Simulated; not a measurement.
# LiAlF4 (built on the sites of a database entry of RbAlF4): a soft mode frozen in, part 2 of 3

Which phase does LiAlF4 (built on the sites of a database entry of RbAlF4) fall into along its unstable mode, and how much energy does it gain?

DFT PBEsol, scalar-relativistic, plane waves, PAW.

So far. Step 4 (The mode frozen in, largest atomic shift 0.6 Å): The run ends at a pressure of 0.17 GPa, with forces up to 0.69 eV/Å. Step 5 (Energy along the mode, all amplitudes (two of the runs …): The lowest of the steps tried is the last one, at 0.6 Å, 44.3 meV/atom below the parent; the bottom of the well need not coincide with a step.

The structure was built from a prototype and need not be the compound's stable phase.

### Step 6. Relaxation from the frozen mode

Starting from the lowest point found, all atoms and the cell are let go, so that strain and other modes of the same symmetry can join in.

input.yaml

```yaml
crystal:
  lattice:
    - [3.5663032145, 0.0, 0.0]
    - [0.0, 3.5663032145, 0.0]
    - [0.0, 0.0, 6.060049296]
  atoms:
    - { symbol: Li, position: [0.6682414433, 0.5, 0.5] }
    - { symbol: Al, position: [-0.0055560485, 0.0, 0.0] }
    - { symbol: F, position: [0.4925743321, 0.0, 0.0] }
    - { symbol: F, position: [-0.0028729253, 0.5, 0.0] }
    - { symbol: F, position: [-0.0216341354, 0.0, 0.2953455764] }
    - { symbol: F, position: [-0.0216341354, 0.0, 0.7046544236] }
kpoints:
  mp_grid: { grid: [6, 6, 4] }
hamiltonian:
  xc: pbesol
scf:
  occupations: { method: fixed }
output:
  forces: true
  stress: true
  eigenvalues: true
relax:
  adjacent_minimum: "off"
  f_tol: 0.002
  max_steps: 120
  cell: { stress_tol: 0.03 }
```

Run with:

```bash
dft run input.yaml --threads 8 --pin off --max-ram 14336MiB --backend cpu --events-out ev --progress --plain --runs-dir out
```

Numbers of over 12 decimals in the logs are rounded to 6 here.

What it wrote:

```text
[...]
Crystal: 6 atoms, lattice volume = 77.075 Å³
Basis set: ecut = 420 eV, 1513 PW (Γ), exchange–correlation on 48×48×90 points (8 copies of the dense FFT grid, shifted against one another)
Bands: 23, of which v1, the nominal top of the filled ones, is band 17 counted from 1 (16 counted from 0)
Symmetry: 4 space group operations
[...]
k-points: 48 of 144 (time reversal used)
[...]
SCF iter   1: F=—  HF=-3937.131302 eV  |F-HF|=—  |Δ(HF+E_count)|=         —  Δρ=1.17e-2  dr2=6.15e-2  ethr=1.77e-3  ⟨swp⟩=4.9  Hψ=4760  notcnv=0  defer=176
[...]
SCF iter   6: F=-3937.111489 eV  HF=-3937.111489 eV  |F-HF|=5.39e-8  |Δ(HF+E_count)|=   1.69e-6  Δρ=1.23e-5  dr2=3.90e-8  ethr=2.94e-10  ⟨swp⟩=11.0  Hψ=5963  notcnv=0
SCF 1 converged in 6 iterations: F = -3937.111489 eV  dr2 = 3.90e-8
[...]
relax step   1: F+E_penalty+E_count = -3937.11148892 eV  Δ(F+E_penalty+E_count) = +0.000e0 eV  max|allowed force component| = 6.894e-1 eV/Å  Δτ_max = 0.0000 Å  P = +0.165 GPa  Ω = 77.075 Å³  (6 SCF iters, dr2 threshold 1.00e-7 eV, accepted)
Crystal: 6 atoms, lattice volume = 77.514 Å³
Basis set: ecut = 420 eV, 1521 PW (Γ), exchange–correlation on 48×48×90 points (8 copies of the dense FFT grid, shifted against one another)
[...]
iter 1 solved again at ethr=1.57e-4 eV; its pass at ethr=3.10e-3 eV (dr2=5.33e-2 eV) is discarded
[...]
SCF iter   6: F=-3937.279836 eV  HF=-3937.279836 eV  |F-HF|=1.93e-7  |Δ(HF+E_count)|=   1.38e-6  Δρ=3.02e-5  dr2=3.96e-7  ethr=1.76e-9  ⟨swp⟩=10.2  Hψ=6128  notcnv=0
SCF 2 converged in 6 iterations: F = -3937.279836 eV  dr2 = 3.96e-7
relax step   2: F+E_penalty+E_count = -3937.27983594 eV  Δ(F+E_penalty+E_count) = -1.683e-1 eV  max|allowed force component| = 7.129e-1 eV/Å  Δτ_max = 0.1968 Å  P = -0.070 GPa  Ω = 77.514 Å³  energy of the carried Pulay correction = -1.844e-3 eV  (6 SCF iters, dr2 threshold 6.00e-7 eV, accepted)
Crystal: 6 atoms, lattice volume = 77.852 Å³
Basis set: ecut = 420 eV, 1523 PW (Γ), exchange–correlation on 48×48×90 points (8 copies of the dense FFT grid, shifted against one another)
[...]
SCF iter   6: F=-3937.442446 eV  HF=-3937.442446 eV  |F-HF|=1.65e-7  |Δ(HF+E_count)|=   1.57e-6  Δρ=2.84e-5  dr2=3.60e-7  ethr=1.76e-9  ⟨swp⟩=10.1  Hψ=6091  notcnv=0
SCF 3 converged in 6 iterations: F = -3937.442446 eV  dr2 = 3.60e-7
relax step   3: F+E_penalty+E_count = -3937.44244633 eV  Δ(F+E_penalty+E_count) = -1.626e-1 eV  max|allowed force component| = 6.165e-1 eV/Å  Δτ_max = 0.1970 Å  P = -0.248 GPa  Ω = 77.852 Å³  energy of the carried Pulay correction = -3.256e-3 eV  (6 SCF iters, dr2 threshold 6.00e-7 eV, accepted)
[... from here on, the SCF cycles and remarks between the steps are left out ...]
relax step   4: F+E_penalty+E_count = -3937.59146644 eV  Δ(F+E_penalty+E_count) = -1.490e-1 eV  max|allowed force component| = 4.347e-1 eV/Å  Δτ_max = 0.1927 Å  P = +0.014 GPa  Ω = 77.261 Å³  energy of the carried Pulay correction = -7.847e-4 eV  (6 SCF iters, dr2 threshold 6.00e-7 eV, accepted)
relax step   5: F+E_penalty+E_count = -3937.67090058 eV  Δ(F+E_penalty+E_count) = -7.943e-2 eV  max|allowed force component| = 1.885e-1 eV/Å  Δτ_max = 0.1973 Å  P = +0.209 GPa  Ω = 77.628 Å³  energy of the carried Pulay correction = -2.322e-3 eV  (6 SCF iters, dr2 threshold 6.00e-7 eV, accepted)
relax step   6: F+E_penalty+E_count = -3937.69325373 eV  Δ(F+E_penalty+E_count) = -2.235e-2 eV  max|allowed force component| = 5.200e-2 eV/Å  Δτ_max = 0.1535 Å  P = -0.230 GPa  Ω = 77.781 Å³  energy of the carried Pulay correction = -2.963e-3 eV  (6 SCF iters, dr2 threshold 6.00e-7 eV, accepted)
relax step   7: F+E_penalty+E_count = -3937.69434314 eV  Δ(F+E_penalty+E_count) = -1.089e-3 eV  max|allowed force component| = 6.845e-3 eV/Å  Δτ_max = 0.0127 Å  P = +0.030 GPa  Ω = 77.621 Å³  energy of the carried Pulay correction = -2.291e-3 eV  (4 SCF iters, dr2 threshold 6.00e-7 eV, accepted)
relax step   8: F+E_penalty+E_count = -3937.69429256 eV  Δ(F+E_penalty+E_count) = +5.058e-5 eV  max|allowed force component| = 5.024e-4 eV/Å  Δτ_max = 0.0007 Å  P = +0.003 GPa  Ω = 77.634 Å³  energy of the carried Pulay correction = -2.347e-3 eV  (5 SCF iters, dr2 threshold 4.41e-9 eV, accepted)
relax step   9: F+E_penalty+E_count = -3937.69997039 eV  Δ(F+E_penalty+E_count) = -5.678e-3 eV  max|allowed force component| = 4.802e-4 eV/Å  Δτ_max = 0.0000 Å  P = +0.133 GPa  Ω = 77.634 Å³  stress off target by 4.68e-1 GPa  SCF on the basis re-selected at this cell (its energy is not comparable with the rows above)  (8 SCF iters)
relax step  10: F+E_penalty+E_count = -3937.69970966 eV  Δ(F+E_penalty+E_count) = +2.607e-4 eV  max|allowed force component| = 1.312e-3 eV/Å  Δτ_max = 0.0004 Å  P = +0.030 GPa  Ω = 77.767 Å³  energy of the carried Pulay correction = -5.781e-4 eV  (4 SCF iters, dr2 threshold 5.48e-7 eV, accepted)
relax step  11: F+E_penalty+E_count = -3937.69956237 eV  Δ(F+E_penalty+E_count) = +1.473e-4 eV  max|allowed force component| = 1.028e-3 eV/Å  Δτ_max = 0.0003 Å  P = +0.003 GPa  Ω = 77.803 Å³  energy of the carried Pulay correction = -7.304e-4 eV  (5 SCF iters, dr2 threshold 7.14e-9 eV, accepted)
relax step  12: F+E_penalty+E_count = -3937.70026458 eV  Δ(F+E_penalty+E_count) = -7.022e-4 eV  max|allowed force component| = 1.053e-3 eV/Å  Δτ_max = 0.0000 Å  P = +0.009 GPa  Ω = 77.803 Å³  stress off target by 3.24e-2 GPa  SCF on the basis re-selected at this cell (its energy is not comparable with the rows above)  (7 SCF iters)
relax step  13: F+E_penalty+E_count = -3937.70022619 eV  Δ(F+E_penalty+E_count) = +3.839e-5 eV  max|allowed force component| = 9.405e-5 eV/Å  Δτ_max = 0.0001 Å  P = -0.000 GPa  Ω = 77.812 Å³  energy of the carried Pulay correction = -4.000e-5 eV  (4 SCF iters, dr2 threshold 2.63e-9 eV, accepted)
[...]
SCF iter   6: F=-3937.700244 eV  HF=-3937.700244 eV  |F-HF|=1.46e-11  |Δ(HF+E_count)|=  6.50e-11  Δρ=2.27e-7  dr2=2.07e-11  ethr=1.00e-12  ⟨swp⟩=11.1  Hψ=7620  notcnv=0
SCF 14 converged in 6 iterations: F = -3937.700244 eV  dr2 = 2.07e-11
relax step  14: F+E_penalty+E_count = -3937.70024393 eV  Δ(F+E_penalty+E_count) = -1.774e-5 eV  max|allowed force component| = 9.270e-5 eV/Å  Δτ_max = 0.0000 Å  P = +0.000 GPa  Ω = 77.812 Å³  stress off target by 2.39e-3 GPa  SCF on the basis re-selected at this cell (its energy is not comparable with the rows above)  (6 SCF iters)
[...]
SCF converged after 6 iterations
Free energy (F): -3937.700244 eV
[...]
Internal energy: -3937.700244 eV  (E = F + TS)
E sigma→0 (E₀):  -3937.700244 eV
Fermi energy:    -0.500257 eV
[...]
--- Forces (eV/Å), atoms counted from 1 ---
  atom   1  Li     0.00001437     0.00000000    -0.00000000
  atom   2  Al     0.00001078    -0.00000000    -0.00000000
  atom   3  F      0.00002831    -0.00000000    -0.00000000
  atom   4  F      0.00001498     0.00000000    -0.00000000
  atom   5  F      0.00000680    -0.00000000    -0.00009270
  atom   6  F      0.00000680     0.00000000     0.00009270
  max |Σ_I F_I| component: 8.20e-5 eV/Å
--- Stress (GPa, compression-positive) ---
        0.002325       0.000000       0.000000
        0.000000       0.000226       0.000000
        0.000000       0.000000      -0.002387
  P = ⅓ Tr σ = 0.0001 GPa (0.001 kbar)
--- Band table (eV; the first three rows and the last of 48) ---
  k-point 0: bands = [... 13 lower, -1.4811, -1.2938, -1.2515, -1.1145, 5.9630, 9.6882, 10.2230, 13.4244, ... 2 higher]
  k-point 1: bands = [... 13 lower, -1.4945, -1.3918, -1.3742, -1.0418, 6.3063, 8.5891, 11.0305, 13.5036, ... 2 higher]
  k-point 2: bands = [... 13 lower, -1.6018, -1.4921, -1.2729, -0.9466, 6.9766, 7.5875, 11.4241, 13.4866, ... 2 higher]
  k-point 47: bands = [... 13 lower, -1.4422, -1.1973, -0.8556, -0.7398, 8.2115, 12.3775, 12.4874, 12.5309, ... 2 higher]
--- Relaxed structure (11 steps of the walk, 11 accepted, 3 SCFs on fresh bases) ---
  F+E_penalty+E_count = -3937.70024393 eV   max|allowed force component| = 9.270e-5 eV/Å   (the final SCF, on the basis selected at the relaxed cell)
  cell:  # Å, volume = 77.8119 Å³
    - [3.675128, 0.0, 0.0]
    - [0.0, 3.509836, 0.0]
    - [0.0, 0.0, 6.032355]
  atoms:
    - { symbol: Li, position: [0.934849, 0.5, 0.5] }
    - { symbol: Al, position: [-0.065145, 0.0, 0.0] }
    - { symbol: F, position: [0.434854, 0.0, 0.0] }
    - { symbol: F, position: [-0.065147, 0.5, 0.0] }
    - { symbol: F, position: [-0.065147, 0.0, 0.297424] }
    - { symbol: F, position: [-0.065147, 0.0, 0.702576] }
```

Run time: 19 s. Hardware: 8 threads of Arm Neoverse V1, shared host; peak memory 0.53 GiB; 2.4 min of CPU time.

The steps of the relaxation:

```tsv
step	energy less that of the first step (eV)	largest force component (eV/Å)	pressure (GPa)	volume (Å³)
1	0.0000	0.6894	0.17	77.07
2	-0.1683	0.7129	-0.07	77.51
3	-0.3310	0.6165	-0.25	77.85
4	-0.4800	0.4347	0.01	77.26
5	-0.5594	0.1885	0.21	77.63
6	-0.5818	0.0520	-0.23	77.78
7	-0.5829	0.0068	0.03	77.62
8	-0.5828	0.0005	0.00	77.63
9*	-0.5885	0.0005	0.13	77.63
10	-0.5882	0.0013	0.03	77.77
11	-0.5881	0.0010	0.00	77.80
12*	-0.5888	0.0011	0.01	77.80
13	-0.5887	0.0001	0.00	77.81
14*	-0.5888	0.0001	0.00	77.81
```

Relaxation steps marked * repeat the geometry before them on a plane-wave basis chosen anew for their cell, so energy and pressure can jump there.

The run keeps the 4 symmetry operations that it works with, so distortions that break them were not tested.

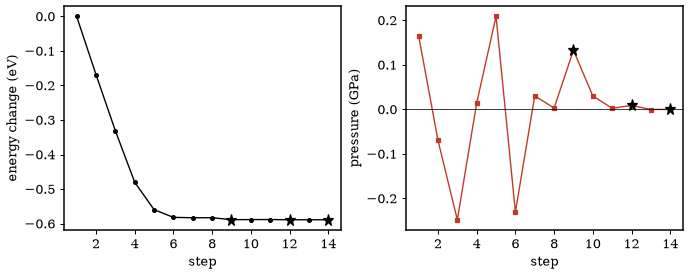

Energy and pressure along the relaxation. Stars mark steps on a basis chosen anew.

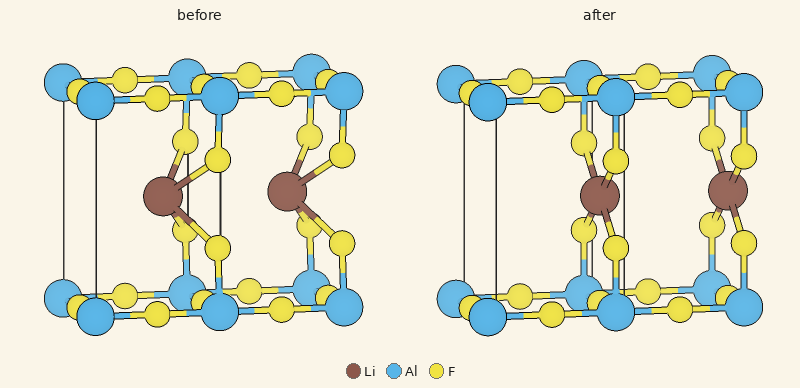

Before and after, at one scale.

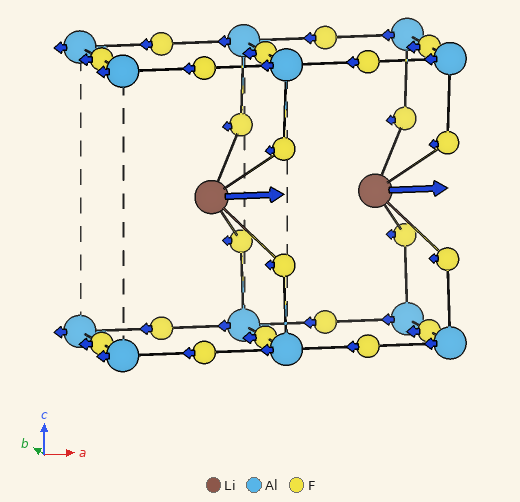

Displacements in the relaxation, exaggerated, measured against the changing cell; the longest in the cell stands for 0.98 Å. 2×1×1 cells are drawn. Some periodic images of atoms are drawn too.

```tsv
cell as run	before	after	change
a (Å)	3.566	3.675	+3.1 %
b (Å)	3.566	3.510	-1.6 %
c (Å)	6.060	6.032	-0.5 %
volume (Å³/atom)	12.85	12.97	+1.0 %
```

The atoms that moved most (Å, as changes of fractional coordinates times the final cell):

```tsv
atom	dx	dy	dz	length
Li1	0.980	0.000	0.000	0.980
F4	-0.229	0.000	0.000	0.229
Al2	-0.219	0.000	0.000	0.219
F3	-0.212	0.000	0.000	0.212
F6	-0.160	0.000	-0.013	0.160
F5	-0.160	0.000	0.013	0.160
```

The relaxed structure:

```xyz
6
Lattice="3.6751 0.0000 0.0000 0.0000 3.5098 0.0000 0.0000 0.0000 6.0324" Properties=species:S:1:pos:R:3 pbc="T T T"
Li    3.4357    1.7549    3.0162
Al   -0.2394    0.0000    0.0000
F     1.5981    0.0000    0.0000
F    -0.2394    1.7549    0.0000
F    -0.2394    0.0000    1.7942
F    -0.2394    0.0000    4.2382
```

This step gave:

* pressure: 5.43e-5 GPa
* gap on the k-mesh: 6.463 eV
* volume per atom: 12.97 Å³

The distorted start has space group Pmm2; the relaxation ends in Pmmm.

### Step 7. The new phase in its own primitive cell

The relaxed structure is symmetrised, reduced to its primitive cell and relaxed tightly, as its phonons need.

input.yaml, the sections that differ from step 6:

```yaml
crystal:
  lattice:
    - [3.5098356576, 0.0, 0.0]
    - [0.0, 3.6751277923, 0.0]
    - [0.0, 0.0, 6.0323551045]
  atoms:
    - { symbol: Li, position: [0.5, 0.0, 0.5] }
    - { symbol: Al, position: [0.0, 0.0, 0.0] }
    - { symbol: F, position: [0.0, 0.5, 0.0] }
    - { symbol: F, position: [0.5, 0.0, 0.0] }
    - { symbol: F, position: [0.0, 0.0, 0.297423543] }
    - { symbol: F, position: [0.0, 0.0, 0.702576457] }
relax:
  adjacent_minimum: "off"
  f_tol: 0.001
  max_steps: 60
  cell: { stress_tol: 0.01 }
# kpoints, hamiltonian, scf, output: as in step 6
```

What it wrote:

```text
[...]
Crystal: 6 atoms, lattice volume = 77.812 Å³
Basis set: ecut = 420 eV, 1527 PW (Γ), exchange–correlation on 48×50×90 points (8 copies of the dense FFT grid, shifted against one another)
Bands: 23, of which v1, the nominal top of the filled ones, is band 17 counted from 1 (16 counted from 0)
Symmetry: 8 space group operations
[...]
k-points: 48 of 144
[...]
cell:  # Å, volume = 77.8119 Å³
    - [3.5098356576, 0.0, 0.0]
    - [0.0, 3.6751277923, 0.0]
    - [0.0, 0.0, 6.0323551045]
  atoms:
    - { symbol: Li, position: [0.5, 0.0, 0.500000] }
    - { symbol: Al, position: [0.0, 0.0, 0.0] }
    - { symbol: F, position: [0.0, 0.5, 0.0] }
    - { symbol: F, position: [0.5, 0.0, 0.0] }
    - { symbol: F, position: [0.0, 0.0, 0.297424] }
    - { symbol: F, position: [0.0, 0.0, 0.702576] }
[key lines of the parts left out:]
SCF converged after 8 iterations
Free energy (F): -3937.700245 eV
Fermi energy:    -0.500254 eV
P = ⅓ Tr σ = 0.0000 GPa (0.000 kbar)
```

Wall time 1.9 s (8 threads); peak memory 0.45 GiB; 13 s of CPU time.

Little changed from the start: no atom moved by 0.005 Å and no cell edge by 0.1 %.

Numbers from this step:

| Property | Result |
| --- | --- |
| pressure | 3.55e-5 GPa |
| direct gap on mesh | 7.078 eV |

The largest force component left is 0.092 meV/Å and the pressure is 0.000 GPa, within the tolerances set. The cell now holds 12.97 Å³/atom.

[end of part 2 of 3]

[Logs are printed without paths, hosts, clocks, repeated set-up lines and the standing remarks that a program may print on its own settings, such as how far it seeks lower states.]

[Hosts, paths, dates, database ids (printed as entryN), source tags and the programs' standing remarks are cut or masked in the printed files.]
